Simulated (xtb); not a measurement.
**Energy and gradient calculation, with input and output: CH$_{6}$B$_{2}$**

System: CH$_{6}$B$_{2}$, SMILES BBC.
Method: GFN-FF (xtb 6.7.1 later snapshot).

The geometry comes from this level: GFN2-xTB.

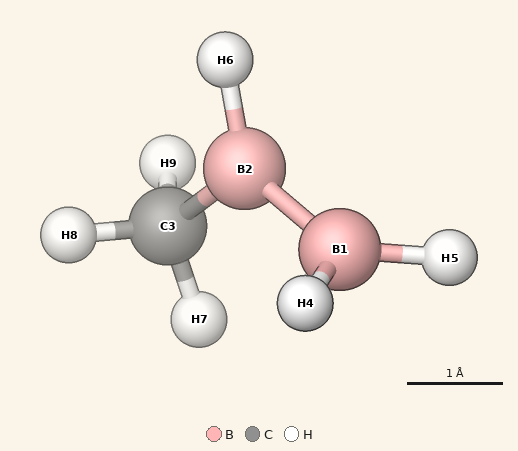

Fig. 1: The structure as given in the input (ball-and-stick view, seen at a tilt; atoms are numbered from 1 in the order of the input). Bond lengths as drawn: B–B 1.62 Å, B–C 1.58 Å, B–H 1.17 to 1.18 Å and C–H 1.09 Å.

The input (mol.coord):
```
$coord
     -1.247861749135      1.499384296323     -2.299834488192  b
      0.594205482627      0.933562500088      0.087645497660  b
      0.560322693213     -1.593114712105      1.693081224097  c
     -0.725371372938      0.930312171153     -4.379874930829  h
     -3.193599356095      2.546783898158     -2.098937703883  h
      2.139188870338      2.407983514304      0.728848469007  h
     -1.085080740760     -2.787742876309      1.395411564946  h
      2.218614059356     -2.697206097678      1.161860313204  h
      0.739582113395     -1.239943796673      3.711818951251  h
$end
```

Hardware: 1 thread of Arm Neoverse V2, 24 GiB of memory available, shared host.

Run as:
```bash
xtb mol.coord --grad --gff -P 1 > mol.out 2> xtb.err
```

Log:
```
* xtb version 6.7.1
   ID    Z sym.   atoms
    1    5 b      1, 2
    2    6 c      3
    3    1 h      4-9

           -------------------------------------------------
          |                Calculation Setup                |
           -------------------------------------------------

          program call               : xtb mol.coord --grad --gff -P 1
          coordinate file            : mol.coord
          omp threads                :                     1

          ==================== Thresholds ====================
          CN  :   150.00000
          rep :   500.00000
          disp:  2500.00000
          HB1 :   250.00000
          HB2 :   450.00000

          Pauling EN used:
          Z : 1  EN :  2.20
          Z : 5  EN :  2.04
          Z : 6  EN :  2.55
          electric field strengths (au): 0.000

           -------------------------------------------------
          |           Force Field Initialization            |
           -------------------------------------------------

          distances ...
          ----------------------------------------
          generating topology and atomic info file ...
          pair mat ...
          computing topology distances matrix with Floyd-Warshall algo ...
          making topology EEQ charges ...
          #fragments for EEQ constrain: 1
          ----------------------------------------
          generating topology and atomic info file ...
          pair mat ...
          computing topology distances matrix with Floyd-Warshall algo ...
          making topology EEQ charges ...
          #fragments for EEQ constrain: 1
          rings ...
          # BATM   32
          # H in HB   3

  atom   neighbors  erfCN metchar sp-hybrid imet pi  qest     coordinates
    1  b       3    2.75   0.03         2    0    0  -0.054   -1.247862    1.499384   -2.299834
    2  b       3    2.75   0.02         2    0    0  -0.082    0.594205    0.933563    0.087645
    3  c       4    3.48   0.00         3    0    0  -0.045    0.560323   -1.593115    1.693081
    4  h       1    0.96   0.01         0    0    0   0.030   -0.725371    0.930312   -4.379875
    5  h       1    0.96   0.01         0    0    0   0.030   -3.193599    2.546784   -2.098938
    6  h       1    0.96   0.01         0    0    0   0.041    2.139189    2.407984    0.728848
    7  h       1    0.97   0.00         0    0    0   0.026   -1.085081   -2.787743    1.395412
    8  h       1    0.97   0.00         0    0    0   0.026    2.218614   -2.697206    1.161860
    9  h       1    0.97   0.00         0    0    0   0.026    0.739582   -1.239944    3.711819

          #atoms :   9
          #bonds :   8
          #angl  :   12
          #tors  :   10
          #nmol  :   1
          #optfrag :   1
           -------------------------------------------------
          |                   G F N - F F                   |
          |          A general generic force-field          |
          |                  Version 1.0.3                  |
           -------------------------------------------------
          Number of HB bonds (bound hydrogen)     0
          Number of HB bonds (unbound hydrogen)   0
          Number of XB bonds                      0

 E+G (total)                   0 d,  0 h,  0 min,  0.000 sec
 distance/D3 list               ...        0 min,  0.000 sec (  1.309%)
 non bonded repulsion           ...        0 min,  0.000 sec (  8.684%)
 dCN                            ...        0 min,  0.000 sec (  3.953%)
 EEQ energy and q               ...        0 min,  0.000 sec ( 18.531%)
 D3                             ...        0 min,  0.000 sec (  9.462%)
 EEQ gradient                   ...        0 min,  0.000 sec (  2.837%)
 bonds                          ...        0 min,  0.000 sec (  9.489%)
 bend and torsion               ...        0 min,  0.000 sec ( 17.393%)
 bonded ATM                     ...        0 min,  0.000 sec (  3.763%)
 HB/XB (incl list setup)        ...        0 min,  0.000 sec ( 16.158%)

         :::::::::::::::::::::::::::::::::::::::::::::::::::::
         ::                     SUMMARY                     ::
         :::::::::::::::::::::::::::::::::::::::::::::::::::::
         :: total energy              -0.974352699721 Eh    ::
         :: gradient norm              0.016150502747 Eh/a0 ::
         ::.................................................::
         :: bond energy               -1.003493233899 Eh    ::
         :: angle energy               0.000822779683 Eh    ::
         :: torsion energy             0.000512824270 Eh    ::
         :: repulsion energy           0.033821950087 Eh    ::
         :: electrostat energy        -0.003436296307 Eh    ::
         :: dispersion energy         -0.002570398990 Eh    ::
         :: HB energy                  0.000000000000 Eh    ::
         :: XB energy                  0.000000000000 Eh    ::
         :: bonded atm energy         -0.000010324565 Eh    ::
         :: external energy            0.000000000000 Eh    ::
         :: add. restraining           0.000000000000 Eh    ::
         :: total charge              -0.000000000000 e     ::
         :::::::::::::::::::::::::::::::::::::::::::::::::::::

           -------------------------------------------------
          |                Property Printout                |
           -------------------------------------------------

molecular dipole:
                 x           y           z       tot (Debye)
 q only:        0.011      -0.059       0.035       0.176

           -------------------------------------------------
          | TOTAL ENERGY               -0.974352699721 Eh   |
          | GRADIENT NORM               0.016150502747 Eh/α |
           -------------------------------------------------
########################################################################
[WARNING] Runtime exception occurred
-1- gfnff_setup: Could not read topology file.
########################################################################

------------------------------------------------------------------------
------------------------------------------------------------------------
 total:
 *  cpu-time:     0 d,  0 h,  0 min,  0.002 sec
 * ratio c/w:     0.999 speedup
 SCF:
 *  cpu-time:     0 d,  0 h,  0 min,  0.000 sec
 * ratio c/w:     0.995 speedup
```

Standard error:
```
normal termination of xtb
```

Key numbers:

| quantity | value |
| --- | --- |
| outcome | converged |
| total energy | −0.974353 hartree |
| dispersion energy | −0.002570 hartree |
| largest force | 0.523 eV/Å |
| dipole moment | 0.18 D |
| peak memory | 0.072 GiB |
